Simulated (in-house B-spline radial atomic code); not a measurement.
```
Z = 91
electrons = 86.0
configuration = [Xe] 4f14 5d10 6s2 6p6
hamiltonian = x2c
method = tpss,tpss
lmax = 9
rms_radius = 5.699522479557397
spin_polarised = False
box_radius = 10.43
intervals = 66
```

Launched with:
```bash
python run_gw.py task.json out
```

All-electron spherical atom, scalar X2C, TPSS start, no spin-orbit coupling, Breit or QED terms; computed with a B-spline radial code. The quasi-particle equation is solved at full frequency; levels of low quasi-particle weight Z are left out.

Parts of the G₀W₀ correction to each level for Pa⁵⁺:

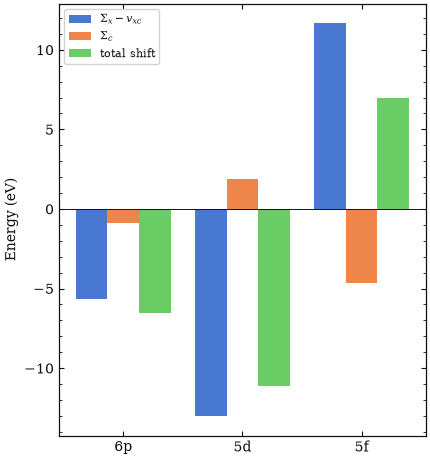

G₀W₀ moves the highest occupied level, 6p, from −70.27 to −76.81 eV (renormalisation factor Z = 0.93). The empty level 5f goes from −52.62 to −45.62 eV.

```csv
Level,Mean field (eV),Σx − vxc (eV),Σc (eV),Z,G₀W₀ (eV)
6p,−70.27,−5.64,−0.90,0.93,−76.81
5d,−147.44,−13.01,1.88,0.87,−158.57
5f,−52.62,11.66,−4.66,0.93,−45.62
```

Known limits: relativistic terms absent here (spin-orbit coupling, Breit, QED) can be large for so heavy or highly charged an atom or ion.

Cost: the run behind this took 7.2 s (wall time) on one thread (processor not recorded).
